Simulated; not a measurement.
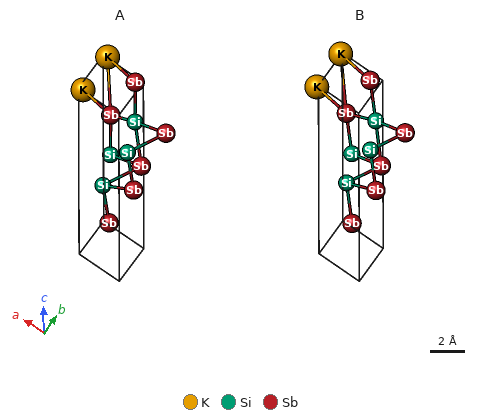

Two geometries of crystalline KSi2Sb3 (built on the CaSm2S3-164 type type), drawn at one scale. One is the start of a relaxation, the other its converged end. The picture is a ball-and-stick view of the cell of the calculation, reduced to other axes, repeated 1 × 2 × 1 with one cell outlined, seen from a free direction. Lengths and directions refer to the drawn axes.

Method: DFT, PBEsol, plane waves, PAW. Settings: plane-wave cutoff 420 eV; k-point mesh 6 × 6 × 2; occupations fermi dirac; smearing width 0.05 eV; no spin polarisation; cell and atoms relaxed; force threshold 0.01 eV/Å; at most 120 steps.

Q: Which one is relaxed?

A: Structure B is the relaxed one. Case: shaken. The largest move relative to the cell is that of the K atom, 0.36 Å roughly along [1 −1 0]. By element the largest moves are K 0.36 Å, Sb 0.33 Å, Si 0.28 Å. The drawn cell changes as follows: a 3.853 → 3.890 Å (+1.0 %), b unchanged at 3.882 Å, c 11.882 → 12.034 Å (+1.3 %), α 89.7° → 89.9°, β 89.8° → 89.9°, γ 61.2° → 60.2°; the volume changes by +1.3 %. Some distances before and after: K–Sb 4.108 → 3.583 Å, Sb–Si 2.175 → 2.675 Å, Sb–Si 2.420 → 2.677 Å, Sb–Si 3.068 → 2.860 Å. Among the angles between lasting bonds that change: K–Sb–Si 147.3° → 161.7°, Si–Sb–Si 106.9° → 93.4°, Sb–Si–Sb 106.9° → 93.4°. Within 0.06 Å the space group is P1 at the start and P-3m1 at the end; at a tighter tolerance small leftover displacements or strains of the cell lower it. The energy falls by 272 meV per atom in 7 accepted moves (8 points after the start). The largest force component goes from 4.6 to 0.002 eV/Å. Pressure: 7.11 GPa at the start and 0.00 GPa at the end. At 1 point the geometry stayed and the basis and grid were re-selected for the new cell (energy shift of 0.1 meV per atom at most each time).

The PBEsol relaxation behind this (6 atoms in its input) took 91 s of wall time on 2 threads of Arm Neoverse V2, with a peak memory of 0.5 GiB. Launch command: `dft run input.yaml --threads 2 --pin off --max-ram 2211MiB --backend cpu --events-out ev --progress --plain --runs-dir out`. The host was shared, so the time is rough. The program was a development build.
